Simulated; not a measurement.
C₃H₆F₄GeO₂

Input

```
crystal:
  periodic: [false, false, false]
  atoms:
    - {symbol: C, position_ang: [1.844543, -0.128321, -1.836815]}
    - {symbol: O, position_ang: [0.421670, -0.315189, -1.829618]}
    - {symbol: C, position_ang: [-0.186974, -0.161273, -0.681437]}
    - {symbol: C, position_ang: [-1.655048, -0.368650, -0.735961]}
    - {symbol: O, position_ang: [0.456240, 0.129731, 0.322878]}
    - {symbol: H, position_ang: [2.090306, 0.885435, -1.522754]}
    - {symbol: H, position_ang: [2.319007, -0.840572, -1.162822]}
    - {symbol: H, position_ang: [2.151133, -0.301866, -2.864347]}
    - {symbol: H, position_ang: [-1.978272, -0.611208, -1.744468]}
    - {symbol: H, position_ang: [-2.146849, 0.538586, -0.380769]}
    - {symbol: H, position_ang: [-1.917112, -1.171087, -0.044038]}
    - {symbol: F, position_ang: [-1.159738, 1.670596, 1.571563]}
    - {symbol: Ge, position_ang: [-0.206434, 0.440293, 2.304962]}
    - {symbol: F, position_ang: [-0.720180, 0.697650, 3.927273]}
    - {symbol: F, position_ang: [-0.776678, -1.175113, 2.144590]}
    - {symbol: F, position_ang: [1.464385, 0.711087, 2.531763]}
basis:
  gaussian: {orbitals: "def2-TZVPPD.json"}
hamiltonian: {xc: pbe0, dispersion: d4}
output: {orbitals: {seedname: orbitals}}
```

Command:

```sh
dft run in.yaml --threads 11 --pin off --events-out ev --progress --plain --max-ram 110592MiB --backend cuda --devices 0, --max-vram 75GiB
```

Geometry: PBE0-D4/def2-TZVP.

Level of theory: RKS PBE0-D4/def2-TZVPPD.

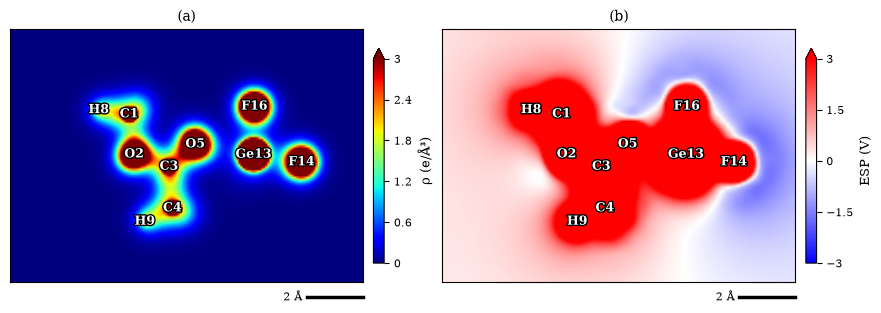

Figure 1. (a) electron density; (b) electrostatic potential on the plane of atoms C3, C4 and H9.

> What do the fields say about this system?

- The section cuts through C, O, H, Ge and F sites.
- C–O (1.23 Å): ρ is about 3.2 e/Å³ halfway.
- C–C (1.48 Å): ρ is about 1.8 e/Å³ halfway.
- Ge–F (1.71 Å): the density is about 1 e/Å³ at the midpoint.
- Ge–O (2.11 Å): ρ at the midpoint is about 0.45 e/Å³.
- C–H (1.09 Å): ρ at the midpoint is about 2.1 e/Å³.
- In this plane, outside the dense part of the molecule, the potential is most negative (−1.7 V) near F14.

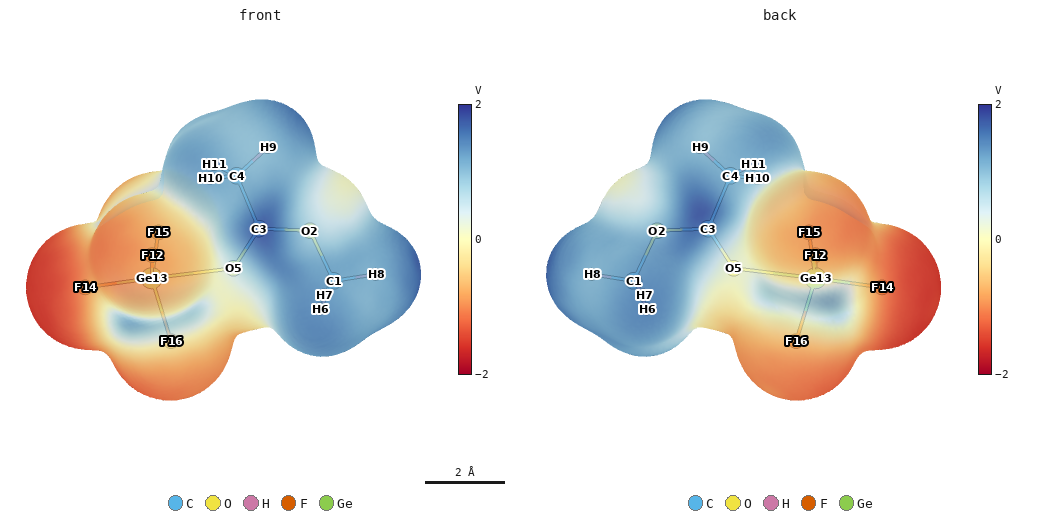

Figure 2. The molecular electrostatic potential painted on the density surface at 0.002 e/bohr³, seen from the front and from behind; red is negative and blue positive.

> Where is the surface potential most negative and most positive?

The most negative region (about −1.6 V, or −37 kcal/mol for a unit charge) lies over F14, the most positive (about +1.7 V, or +39 kcal/mol for a unit charge) over C3 and H8.

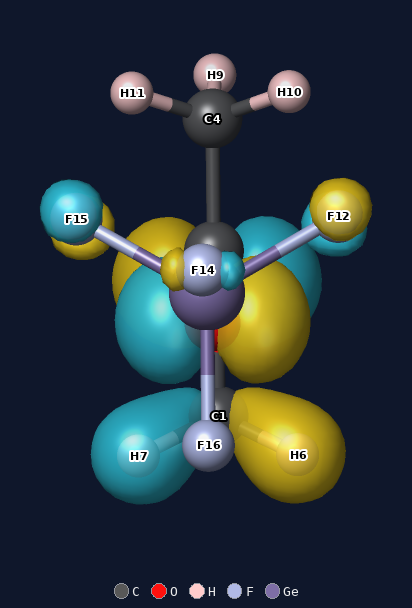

Figure 3. The HOMO−1 at ±0.15 Å⁻³ᐟ² (yellow and cyan are the two phases), seen at an oblique angle.

> What is the character of this orbital?

Its weight (Hirshfeld) is mainly on O2 (about 35 %), O5 (about 25 %), C1 (about 10 %) and C3 (about 5 %). Its energy is −10.23 eV.

The PBE0-D4/def2-TZVPPD run behind this (16 atoms in its input) needed 16 s of wall time on one NVIDIA H100 GPU, with 11 threads (processor not recorded). The program was a development build.
